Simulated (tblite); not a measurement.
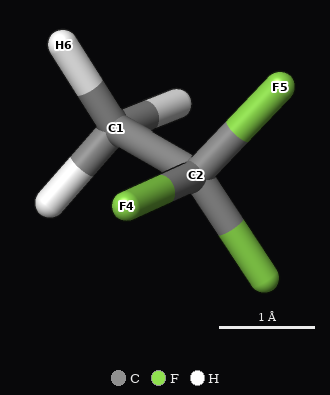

*The starting structure (stick view, seen at a tilt; atoms are numbered from 1 in the order of the input).*

## Molecular dynamics of C2H3F3

The run: molecular dynamics of C2H3F3. Method and program: GFN2-xTB Langevin dynamics, gas phase (tblite 0.8.0).

### The input
```
{"job": {"dt": 1.5, "steps": 8000, "equilibration": 400, "friction": 0.005, "h_mass": 4.0, "temperature": 400, "xc": "GFN2-xTB", "basis": "xTB", "kind": "md"}, "charge": 0, "multiplicity": 1}
C     -0.803274     0.079033    -0.052997
C      0.696033    -0.059280     0.022452
F      1.075140    -1.102138     0.777390
F      1.282031     1.025920     0.551709
F      1.253318    -0.241191    -1.184762
H     -1.048898     0.937209    -0.672836
H     -1.221532    -0.824184    -0.489162
H     -1.196589     0.222281     0.949944
```

The first line tells a small driver script what to run in tblite; the rest is the geometry in Å.

Launched with:
```bash
OMP_NUM_THREADS=1 python <driver script> task.json out
```

### What the program printed
```
t/fs     T/K   E - E0/eV
     0.0    369.2     0.0000
   525.0    366.7     0.1985
  1050.0    353.6     0.4285
  1575.0    687.8     0.2665
  2100.0    296.0     0.3254
  2625.0    236.4     0.2314
  3150.0    319.0     0.3469
  3675.0    323.7     0.2588
  4200.0    392.2     0.2886
  4725.0    493.9     0.3061
  5250.0    396.6     0.2675
  5775.0    446.1     0.2966
  6300.0    441.5     0.3018
  6825.0    275.6     0.3326
  7350.0    276.7     0.1851
  7875.0    355.6     0.3344
  8400.0    308.3     0.2656
  8925.0    602.2     0.1551
  9450.0    319.1     0.3406
  9975.0    292.1     0.4355
 10500.0    237.6     0.3329
 11025.0    347.8     0.2263
 11550.0    381.7     0.2678
 12075.0    408.1     0.2944
 12600.0    304.7     0.3268
```

### Trajectory as extended XYZ (Å, eV, eV/Å), 25 frames, from step=0 to step=8400
```
8
Properties=species:S:1:pos:R:3:forces:R:3 step=0 time_fs=0.0 energy=-544.85168 temperature=369.2
C    -0.8033    0.0790   -0.0530    0.0000   0.0010   0.0010
C     0.6960   -0.0593    0.0225    0.0010   0.0010   0.0020
F     1.0751   -1.1021    0.7774   -0.0010   0.0010  -0.0030
F     1.2820    1.0259    0.5517    0.0010   0.0000   0.0010
F     1.2533   -0.2412   -1.1848   -0.0010  -0.0020   0.0010
H    -1.0489    0.9372   -0.6728   -0.0010  -0.0010   0.0010
H    -1.2215   -0.8242   -0.4892    0.0010   0.0010   0.0010
H    -1.1966    0.2223    0.9499    0.0000  -0.0010  -0.0030
8
Properties=species:S:1:pos:R:3:forces:R:3 step=350 time_fs=525.0 energy=-544.65321 temperature=366.7
C    -1.1293   -0.5038   -1.1530    0.7880  -0.6590   0.6970
C     0.3760   -0.6187   -0.9666   -0.3080   0.3290   0.4640
F     0.6210   -1.6640   -0.1818    0.6460  -0.8280  -0.3280
F     0.9030    0.4139   -0.2349   -0.3930  -0.1310  -0.7890
F     1.0489   -0.6700   -2.1277    0.0210  -0.2510   0.6030
H    -1.2477    0.4033   -1.6689   -0.7160   1.1490  -0.5720
H    -1.5576   -1.3443   -1.7220    0.3860   0.3510   0.4000
H    -1.4858   -0.4673   -0.1164   -0.4250   0.0400  -0.4740
8
Properties=species:S:1:pos:R:3:forces:R:3 step=700 time_fs=1050.0 energy=-544.42318 temperature=353.6
C    -0.8637    0.2712    0.2862    1.7780  -1.3140   2.2560
C     0.0731   -0.3692   -0.7251    0.7220   0.6440   0.7380
F     0.6499   -1.4380   -0.1808    0.2950  -0.5740  -0.3070
F     1.0975    0.4784   -1.0633   -0.2330  -0.1740   0.4020
F    -0.4443   -0.6695   -1.8970   -0.6180  -0.5660  -0.2600
H    -0.2101    0.9631    0.8379   -0.6160   0.6520  -0.6310
H    -1.6812    0.6070   -0.2577   -1.3760   1.0500  -0.2750
H    -1.1379   -0.3926    1.1908    0.0470   0.2810  -1.9230
8
Properties=species:S:1:pos:R:3:forces:R:3 step=1050 time_fs=1575.0 energy=-544.58516 temperature=687.8
C    -0.2494   -0.8162    0.0250    0.4370  -1.6850  -0.2050
C     0.0757   -1.0184   -1.4737   -0.6590  -0.3510   1.5770
F     1.0879   -1.8292   -1.7731    0.0430  -0.1310   0.1590
F     0.3382    0.1422   -2.0607   -0.2070   0.1450  -0.3920
F    -1.0476   -1.5782   -1.9810    0.3110   0.2750  -0.7270
H     0.6312   -0.6062    0.6441   -0.5080   0.1280  -0.3400
H    -1.0332   -0.1141    0.0243   -0.3810   1.5700   0.1980
H    -0.8126   -1.6984    0.4076    0.9640   0.0490  -0.2710
8
Properties=species:S:1:pos:R:3:forces:R:3 step=1400 time_fs=2100.0 energy=-544.52628 temperature=296.0
C    -0.2560   -2.2971   -0.3721   -2.2620  -2.3260  -0.2650
C    -1.0950   -1.7171   -1.5039   -1.4750  -0.1550   0.8190
F    -0.3463   -0.9554   -2.2597    0.3970   0.2620  -0.9180
F    -2.1325   -0.8925   -1.1128    0.6910  -0.7980   0.0140
F    -1.6999   -2.6887   -2.2670    0.6940   0.8080   0.4680
H    -0.1982   -1.6558    0.4641    0.7900   1.0190   0.3030
H    -0.7990   -3.2004    0.0944    0.5720   0.9810  -0.9680
H     0.6065   -2.6740   -0.8983    0.5930   0.2090   0.5470
8
Properties=species:S:1:pos:R:3:forces:R:3 step=1750 time_fs=2625.0 energy=-544.62031 temperature=236.4
C     0.1495   -3.0213   -0.9419   -2.7240   1.3850  -1.3540
C    -1.1674   -2.1791   -1.0748    0.7570   0.5470   1.5850
F    -0.9087   -0.8616   -1.3355   -0.1090  -0.9040   0.1050
F    -1.7994   -2.1733    0.1705    0.3320  -0.0360  -1.3690
F    -2.0351   -2.5817   -1.9860    0.0940  -0.1730   0.1710
H    -0.1597   -3.9672   -0.6183   -0.1930  -1.3920   0.4490
H     0.5529   -3.0468   -1.9243    0.6770  -0.1190  -0.6140
H     0.7306   -2.5254   -0.2382    1.1650   0.6910   1.0270
8
Properties=species:S:1:pos:R:3:forces:R:3 step=2100 time_fs=3150.0 energy=-544.50476 temperature=319.0
C     0.2795   -2.0702   -1.2662    1.5560   1.4050   2.4760
C    -0.9161   -1.3990   -0.6870   -0.8650  -1.3020   0.5710
F    -1.1179   -0.2161   -1.1309   -0.1750   2.5680  -0.8100
F    -1.0149   -1.3264    0.6537    0.4640  -0.1290   0.0900
F    -2.0107   -2.0966   -1.0661   -0.4720  -0.3990   0.0670
H     0.5676   -2.7792   -0.5134    0.1200  -1.0080  -0.0790
H    -0.0681   -2.4536   -2.1625    0.1580  -0.8110  -1.7130
H     1.1495   -1.3713   -1.2794   -0.7860  -0.3250  -0.6010
8
Properties=species:S:1:pos:R:3:forces:R:3 step=2450 time_fs=3675.0 energy=-544.59293 temperature=323.7
C     0.7390   -0.6440   -1.3002    2.6030  -0.6430  -0.8860
C    -0.4573   -0.3561   -0.5040   -0.1530  -2.2720   0.9890
F    -1.3677    0.2138   -1.2328   -1.1460   1.1920  -0.0890
F    -0.1857    0.2740    0.6334   -0.3010   0.7180   0.0030
F    -1.0416   -1.5432   -0.0642    0.1500   0.5220  -0.2640
H     0.5491   -0.5716   -2.3753   -0.2200  -0.1030   0.2340
H     1.5388    0.0938   -1.0850   -0.4310  -0.3730   0.0430
H     1.1615   -1.6666   -1.0978   -0.5010   0.9590  -0.0320
8
Properties=species:S:1:pos:R:3:forces:R:3 step=2800 time_fs=4200.0 energy=-544.56307 temperature=392.2
C     0.8597   -1.5912   -0.0407    0.3780  -0.5520  -0.4180
C    -0.6126   -1.3224    0.2605    0.7210  -0.1710  -1.5910
F    -1.0950   -0.3453   -0.5039   -0.2650   0.6560  -0.4680
F    -0.8868   -0.9388    1.5004   -0.0140  -0.6600   0.2180
F    -1.3002   -2.4155   -0.1389   -0.4200   0.0160   0.9050
H     0.9720   -2.3554   -0.9107   -0.2950   1.1720   1.7540
H     1.4046   -0.6891   -0.3320   -0.3550  -0.0460   0.0360
H     1.2720   -1.9188    0.9171    0.2490  -0.4150  -0.4370
8
Properties=species:S:1:pos:R:3:forces:R:3 step=3150 time_fs=4725.0 energy=-544.54559 temperature=493.9
C     0.6970   -1.5538    1.6880   -1.1060   2.3150  -0.1440
C    -0.6821   -1.6744    1.0674    0.3780  -0.1810  -1.6610
F    -0.6850   -1.1266   -0.1705   -0.2290   0.7590   0.0620
F    -1.6580   -1.1431    1.7949    0.0960   0.3450   0.0180
F    -1.0913   -2.9214    0.7759    0.2810  -0.5000   0.6720
H     1.4259   -2.1269    1.1752    0.3760  -0.6460  -0.0630
H     1.0202   -0.4574    1.6874   -0.5060  -1.3040  -0.2910
H     0.4411   -1.7621    2.6880    0.7100  -0.7880   1.4090
8
Properties=species:S:1:pos:R:3:forces:R:3 step=3500 time_fs=5250.0 energy=-544.58415 temperature=396.6
C     1.8015   -1.5368    1.8304   -0.0220  -1.1790  -1.2010
C     0.3592   -1.9978    1.5335    0.8600  -0.3140   0.9830
F    -0.1780   -1.3830    0.5014   -0.2820   0.0770  -0.4860
F    -0.4773   -1.8483    2.5784    0.1240   0.3000  -0.0970
F     0.3484   -3.3356    1.3065   -0.0880   0.3030  -0.2980
H     1.9595   -1.5365    2.9119    0.2290   0.0780  -0.5480
H     2.4357   -2.2506    1.2465   -0.2600  -0.0940   1.0960
H     2.0880   -0.6501    1.2856   -0.5620   0.8290   0.5510
8
Properties=species:S:1:pos:R:3:forces:R:3 step=3850 time_fs=5775.0 energy=-544.55510 temperature=446.1
C     1.8357   -2.6518    2.0595    0.1670  -1.1430   1.5470
C     0.3217   -2.8914    2.2185    2.7430   0.1770  -0.0720
F     0.0953   -2.6423    3.5153   -1.3180   0.1540  -0.0670
F     0.0171   -4.1477    1.9467   -0.4070  -0.7600   0.2290
F    -0.3730   -2.1605    1.3728   -0.7970   0.6910   0.2100
H     2.0945   -1.6213    2.1516   -0.0870   0.6520  -0.5340
H     2.3212   -3.1155    2.9525   -0.4150   0.0960  -0.4300
H     2.2430   -3.1846    1.2328    0.1130   0.1340  -0.8830
8
Properties=species:S:1:pos:R:3:forces:R:3 step=4200 time_fs=6300.0 energy=-544.54989 temperature=441.5
C     1.2623   -0.8693    1.4820    0.7170  -0.3010  -0.5550
C    -0.0410   -1.2565    2.1411    0.7330  -0.8630   0.4720
F     0.0355   -2.6089    2.5079   -0.8490   1.4030  -0.8320
F    -1.1337   -0.9657    1.3495    1.2640  -0.7980   1.2020
F    -0.1721   -0.6236    3.3141   -0.5120   0.0310  -0.2900
H     2.2160   -1.2324    1.9546   -1.3330   0.3580   0.0670
H     1.2799   -1.2580    0.4762   -0.1420  -0.4260  -0.3890
H     1.2753    0.1954    1.3477    0.1220   0.5960   0.3240
8
Properties=species:S:1:pos:R:3:forces:R:3 step=4550 time_fs=6825.0 energy=-544.51907 temperature=275.6
C     0.5992   -1.5272    0.9551   -2.0340  -1.0410   1.7500
C    -0.4350   -2.3495    1.8060   -0.1410  -0.0240  -0.5440
F    -0.0483   -3.6197    2.0031    0.5460   0.2310   0.2540
F    -1.6964   -2.5570    1.3000    0.8970   1.0960   0.3340
F    -0.5178   -1.7410    3.0201   -0.3980  -0.5690  -0.6930
H     1.4628   -1.6928    1.5355    1.3640   0.0350   0.5420
H     0.7414   -1.9679    0.0042   -0.2210   0.1120  -0.9650
H     0.2991   -0.4967    1.0705   -0.0130   0.1620  -0.6780
8
Properties=species:S:1:pos:R:3:forces:R:3 step=4900 time_fs=7350.0 energy=-544.66658 temperature=276.7
C    -1.4095   -2.9772    1.3514    2.8270  -0.1560   0.1560
C    -2.5204   -3.0287    2.3275   -0.4210  -0.7860   0.6450
F    -3.4461   -3.9565    1.9958    0.2180  -0.1040   0.1370
F    -3.1625   -1.8756    2.2787   -0.4620   0.7460   0.4500
F    -2.2058   -3.2838    3.6392   -0.0110   0.3030  -1.0730
H    -0.6240   -3.7803    1.4212   -1.0750   0.3900   0.2680
H    -1.8073   -3.0194    0.3603   -0.3380   0.1200  -0.5050
H    -0.8140   -2.0393    1.4864   -0.7370  -0.5140  -0.0780
8
Properties=species:S:1:pos:R:3:forces:R:3 step=5250 time_fs=7875.0 energy=-544.51731 temperature=355.6
C    -2.7412   -4.5607    1.8907    0.9370  -0.0030  -1.7000
C    -3.2265   -3.6683    2.9359   -1.0790  -0.2500   1.7160
F    -4.5748   -3.7354    3.1323    0.5530   0.1010   0.0820
F    -2.9342   -2.4182    2.6690   -0.0540   1.2150  -0.0490
F    -2.6400   -3.9171    4.1317   -0.3560  -0.0290   0.1250
H    -3.4386   -5.3377    1.5699   -0.1270   0.6500  -0.2500
H    -2.4005   -3.7884    1.1332   -0.4100  -1.6270   0.0160
H    -1.8876   -5.1034    2.2610    0.5340  -0.0560   0.0600
8
Properties=species:S:1:pos:R:3:forces:R:3 step=5600 time_fs=8400.0 energy=-544.58612 temperature=308.3
C    -2.7528   -4.8142    1.6800    0.7290  -1.9450   0.3370
C    -2.5127   -3.6128    2.4443    0.6390   2.3190  -0.5640
F    -3.5414   -2.7991    2.4663   -1.6400   0.7190   0.3870
F    -1.5879   -2.8132    1.7864    0.3050  -0.5840   0.5050
F    -2.1275   -3.7626    3.6869    0.5720  -0.2450   0.7270
H    -1.7556   -5.2060    1.5147    0.1860  -0.3540  -0.5080
H    -3.2625   -5.5696    2.2817   -0.3570   0.2270  -0.2580
H    -3.2328   -4.5437    0.7708   -0.4330  -0.1350  -0.6260
8
Properties=species:S:1:pos:R:3:forces:R:3 step=5950 time_fs=8925.0 energy=-544.69661 temperature=602.2
C    -2.2751   -5.2904    1.1783    1.3670   1.1020   0.2800
C    -1.7605   -4.0516    1.8896   -0.6890   1.4820   1.0650
F    -2.2992   -3.8500    3.1351    0.0440  -0.6720  -0.4090
F    -2.0884   -2.8667    1.2838    0.2480  -0.8500  -0.3340
F    -0.4461   -3.9964    2.0974    0.0920  -0.3420  -0.3100
H    -1.4762   -5.5579    0.4948   -0.0720  -0.2460  -0.2540
H    -2.4154   -6.0684    1.8995   -0.2720  -0.3540   0.2490
H    -3.1501   -5.0002    0.6473   -0.7190  -0.1190  -0.2860
8
Properties=species:S:1:pos:R:3:forces:R:3 step=6300 time_fs=9450.0 energy=-544.51107 temperature=319.1
C    -1.5610   -5.0588    0.1873    0.0780   1.3670  -0.3410
C    -1.2866   -5.2416    1.6365   -2.1580   1.9330   0.7590
F    -2.4281   -5.5353    2.3735    0.4460   0.3580  -0.5640
F    -0.8034   -4.1054    2.1965   -0.0760   0.0870   0.1110
F    -0.4763   -6.1558    1.9201    2.4040  -2.6400   0.6730
H    -2.6163   -5.2117    0.0591   -0.2660  -0.6880  -0.6210
H    -1.4356   -3.9784   -0.0123    0.1970  -0.3860  -0.1430
H    -0.8483   -5.6217   -0.4235   -0.6250  -0.0310   0.1250
8
Properties=species:S:1:pos:R:3:forces:R:3 step=6650 time_fs=9975.0 energy=-544.41623 temperature=292.1
C    -0.7550   -5.2039   -0.7289    0.5510   0.4950  -0.8600
C    -1.2913   -5.9870    0.4233    0.4870  -2.3170   0.2430
F    -2.1992   -6.9352    0.0841   -0.7570   0.3650  -0.9040
F    -1.7970   -5.4064    1.4594   -1.0800   2.0490   0.9060
F    -0.3879   -6.7902    1.0122    1.7000  -0.2450  -0.1260
H    -1.1470   -5.6926   -1.6311    0.1390   0.1500   0.1130
H    -1.1528   -4.1573   -0.7338    0.6660  -0.8710   0.2090
H     0.3882   -5.2775   -0.8013   -1.7050   0.3750   0.4190
8
Properties=species:S:1:pos:R:3:forces:R:3 step=7000 time_fs=10500.0 energy=-544.51880 temperature=237.6
C    -1.3020   -5.2932   -0.4971   -0.2440   2.3510   0.2590
C    -1.8143   -6.6113   -0.1583    0.4940  -0.0110   2.4360
F    -2.2164   -7.3087   -1.1709   -0.3820  -0.8810  -0.9070
F    -2.8184   -6.5840    0.7601    0.0640  -0.0530  -0.3560
F    -0.7980   -7.2415    0.4728   -0.0300  -1.0470   0.0020
H    -0.6862   -5.3719   -1.3472    0.5630   0.0220  -1.1390
H    -2.1060   -4.6025   -0.6122   -0.9420   0.3770  -0.8930
H    -0.7518   -4.7506    0.2637    0.4760  -0.7580   0.5980
8
Properties=species:S:1:pos:R:3:forces:R:3 step=7350 time_fs=11025.0 energy=-544.62535 temperature=347.8
C    -0.7400   -4.1027   -1.6963    1.0200   0.3910   1.3320
C    -1.2604   -5.4317   -1.2136    0.0850  -0.1780   1.0240
F    -1.5185   -6.2092   -2.2962    0.1940   0.0830   0.9560
F    -2.3512   -5.4423   -0.4186   -0.2130   0.4080  -0.7820
F    -0.3587   -6.0256   -0.3745    0.0680  -0.1300  -1.0160
H     0.1373   -4.3726   -2.2623    0.2750   0.0560  -0.4410
H    -1.4510   -3.6120   -2.3010   -0.7690   0.4050  -0.6650
H    -0.3775   -3.3793   -0.9106   -0.6590  -1.0350  -0.4080
8
Properties=species:S:1:pos:R:3:forces:R:3 step=7700 time_fs=11550.0 energy=-544.58393 temperature=381.7
C     0.4361   -3.2775   -1.7391    0.8820   2.4070   0.4940
C    -0.1016   -4.4802   -2.3834   -1.2210   0.3050  -1.2590
F    -1.0537   -4.0895   -3.3601    1.2640  -0.5830   0.6610
F    -0.8249   -5.2169   -1.5548    0.1090  -0.6110   0.2190
F     0.8319   -5.2353   -2.9707   -0.5150   0.0270   0.0080
H     0.6812   -2.4826   -2.4633    0.2660  -0.6490  -0.3250
H    -0.3573   -2.7439   -1.1983    0.1590  -0.6880   0.4730
H     1.3594   -3.4299   -1.1355   -0.9450  -0.2090  -0.2710
8
Properties=species:S:1:pos:R:3:forces:R:3 step=8050 time_fs=12075.0 energy=-544.55731 temperature=408.1
C     1.7806   -3.3109   -3.0845    0.2170  -0.0720   1.8620
C     0.4559   -4.0846   -2.8326    1.6280   1.7250  -1.4160
F    -0.3984   -3.4840   -2.0402   -0.6840   0.3760   0.3940
F     0.8019   -5.2155   -2.2894   -0.2040  -1.6360   0.5230
F    -0.1506   -4.3238   -4.0223   -0.1540  -0.1140   0.4680
H     1.6938   -2.2184   -3.2546   -0.1780  -1.0190  -0.3540
H     2.3965   -3.4166   -2.1167   -0.8330   0.0910  -1.3380
H     2.2544   -3.9224   -3.8505    0.2080   0.6500  -0.1380
8
Properties=species:S:1:pos:R:3:forces:R:3 step=8400 time_fs=12600.0 energy=-544.52486 temperature=304.7
C     2.3203   -4.7764   -3.7966   -2.7480   0.3950  -0.3130
C     0.7711   -5.0964   -4.0316    2.3220   1.1710   1.0680
F     0.1557   -5.1068   -2.8431   -0.4790   0.1440   0.0450
F     0.5732   -6.2643   -4.5760   -0.1880  -1.0320  -0.6110
F     0.2290   -4.1734   -4.8140   -0.5490   0.2870  -0.1070
H     2.3207   -3.9587   -3.0114    0.5130  -1.3000  -0.9740
H     2.7006   -5.7557   -3.5909    0.7340   0.0050   0.7280
H     2.6545   -4.4620   -4.7780    0.3940   0.3310   0.1630
```

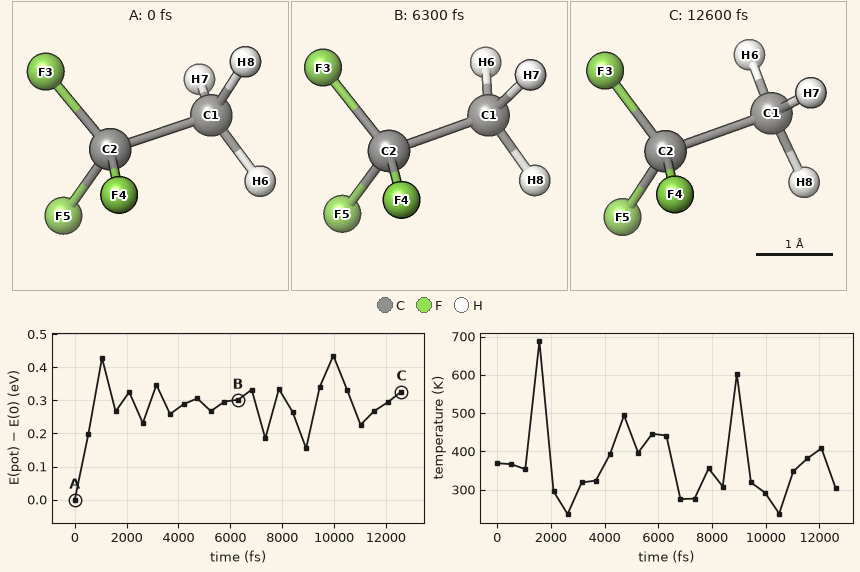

*Frames of the molecular dynamics (ball-and-stick, seen at a tilt) above the curves, on which the letters mark them.*

The trajectory kept here has 25 frames over 12600 fs. The temperature starts at 369 K, ranges from 236 to 688 K and averages 350 K over the second half. The potential energy ends 0.327 eV above its first value. After an unweighted best fit of the last frame on the first, the root-mean-square displacement is 1.12 Å.

### Key numbers

- outcome: finished
- mean temperature over the second half: 350 K
- trajectory: 25 frames kept, 12600 fs
- hardware: 1 CPU thread, shared host
- wall time: 31 s
- peak memory: 0.36 GiB

Hardware used: one thread of Intel Xeon at 2.8 GHz. The machine was shared with other jobs.
